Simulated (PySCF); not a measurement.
# CH2F2 (difluoromethane): HF/STO-3G

Aim: the vertical electron affinity of CH2F2 (difluoromethane) at HF/STO-3G, from 2 runs. The job is set up through a Python script.

The calculation is run with PySCF 2.14.0.

4 further runs of the same task are left out: 4 set aside as unsound or not needed. Runs told in other sessions of the task aren't counted.

**1. Starting point**

The species is CH2F2 (5 atoms), meant as a singlet with charge 0. As SMILES, `FCF`. The shape is that of a PBE0-D4/def2-TZVP optimisation.

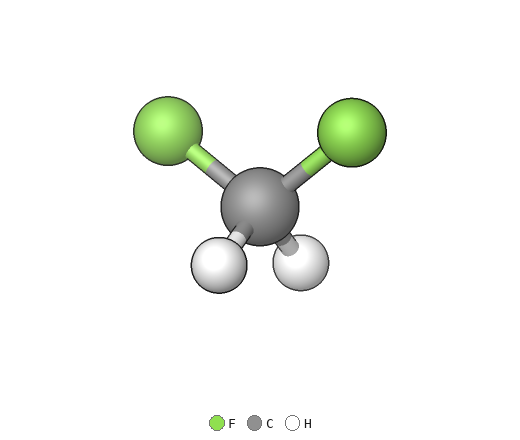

The structure, seen from a chosen angle (fluorine green, carbon grey, hydrogen white).

**2. A single-point energy at HF/STO-3G**

job.py reads:

```python
# FCF
from pyscf import gto, scf

mol = gto.M(
    atom=[
    ('F', (-1.073300, 0.191200, 0.698300)),
    ('C', (0.010100, -0.016900, -0.082300)),
    ('F', (1.090500, -0.179200, 0.713200)),
    ('H', (-0.142700, -0.932900, -0.659500)),
    ('H', (0.165300, 0.864200, -0.711100)),
],
    max_memory=1860,
    verbose=3,
    basis='sto-3g',
)

calc0 = scf.RHF(mol)
calc0.conv_tol = 1e-10
calc0.kernel()
if not calc0.converged:
    calc0 = calc0.newton().run(calc0.mo_coeff, calc0.mo_occ)

e_final = calc0.e_tot
print('E = %.10f Eh' % e_final)
```

Command:

```console
$ OMP_NUM_THREADS=1 python job.py
```

Log:

```text
converged SCF energy = -234.624601306169
E = -234.6246013062 Eh
```

It took 0.36 s on 1 thread of AMD EPYC 9R45 (Zen 5), shared host; peak memory 0.1 GiB.

**3. The doublet anion**

input.py reads:

```python
from pyscf import gto

system = gto.M(
    atom=[
    ('F', (-1.073300, 0.191200, 0.698300)),
    ('C', (0.010100, -0.016900, -0.082300)),
    ('F', (1.090500, -0.179200, 0.713200)),
    ('H', (-0.142700, -0.932900, -0.659500)),
    ('H', (0.165300, 0.864200, -0.711100)),
],
    max_memory=1860,
    spin=1,
    basis='sto-3g',
    verbose=3,
    charge=-1,
)

mf = system.UHF()
mf.conv_tol = 1e-10
mf.kernel()
if not mf.converged:
    mf = mf.newton().run(mf.mo_coeff, mf.mo_occ)

e_final = mf.e_tot
print('E = %.10f Eh' % e_final)
```

Command:

```console
$ OMP_NUM_THREADS=1 python input.py
```

Log:

```text
converged SCF energy = -234.046427684611  <S^2> = 0.7562584  2S+1 = 2.0062486
E = -234.0464276846 Eh
```

Run time: 0.4 s. Hardware: 1 thread of AMD EPYC 9R45 (Zen 5), shared host; peak memory 0.12 GiB.

**4. Summary of results**

At HF/STO-3G:

```
                                         quantity          value
                      singlet CH2F2: total energy  -234.62460 Eh
                     singlet CH2F2: dipole moment         1.27 D
                       singlet CH2F2: HOMO energy      -11.10 eV
                       singlet CH2F2: LUMO energy       16.11 eV
                     singlet CH2F2: HOMO–LUMO gap       27.21 eV
                      doublet anion: total energy  -234.04643 Eh
doublet anion: HOMO energy (highest over α and β)       14.88 eV
 doublet anion: LUMO energy (lowest over α and β)       27.52 eV
                              doublet anion: ⟨S²⟩          0.756
vertical electron affinity (to the doublet anion)     -15.733 eV
```

**Reading.** The anion lies 15.73 eV (1518 kJ/mol) above the neutral: the electron isn't bound at this level, and such a value depends on the basis. Without diffuse functions anions come out too high. Hartree–Fock misses the correlation that binds many anions. In a minimal basis such a difference can be off by several eV, whatever the method. Mulliken charges (singlet CH2F2) run from -0.16 on F1 to +0.18 on C2. Mulliken charges (doublet anion) run from -0.35 on F1 to +0.03 on C2; they depend strongly on the basis. The HOMO (doublet anion) lies at positive energy, 14.88 eV: the electron is unbound at this level or held by a compact basis; values depend on the basis.
